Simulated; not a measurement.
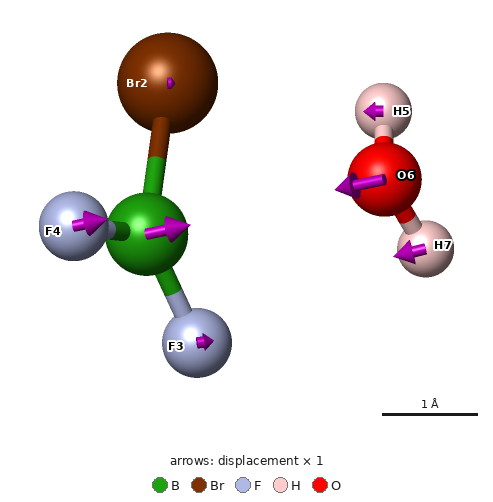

This is a relaxation of BH2OBrF2. The starting structure is drawn; purple arrows show the displacements, at their true length. The two geometries are superimposed by the best rigid fit.

Style: ball-and-stick. Shown at a tilt.

The run was meant to prepare an end point of a later path (reaction) calculation, from a guessed geometry; whether the relaxed structure still is that end point isn't judged here.

The calculation used RKS B3LYP-D4/def2-SVP. (no spin polarisation; force threshold 0.03 eV/Å; at most 50 steps)

What did the optimiser do to the structure, and how much energy did it gain?

The largest move after the best rigid fit is that of the O atom, 0.59 Å. Largest moves by element: O 0.59 Å, B 0.50 Å, F 0.38 Å, H 0.35 Å, Br 0.08 Å. Near-neighbour distances that change, for instance: B–O 2.791 → 1.708 Å, B–F 1.311 → 1.351 Å, B–F 1.304 → 1.336 Å, B–Br 2.003 → 2.021 Å. New bonds form, among them: B–O (2.79 → 1.71 Å). Among the angles between lasting bonds that change: Br–B–F 119.7° → 114.9°, Br–B–F 119.0° → 114.7°, F–B–F 121.0° → 117.0°. The energy falls by 36.1 kJ/mol in 9 geometry steps. The largest force component goes from 0.83 to 0.011 eV/Å.

Limits of the set-up: the start holds two separate molecules, 2.8 Å apart at their closest, whose relative position is a soft coordinate.

The B3LYP-D4/def2-SVP relaxation behind this (7 atoms in its input) needed 19 s on 2 threads of Intel Xeon Platinum 8488C (Sapphire Rapids), with a peak memory of 0.23 GiB. Command: `dft run input.yaml --threads 2 --pin off --max-ram 3072MiB --backend cpu --events-out ev --progress --plain --runs-dir out`. The host was shared, and the program was a development build.
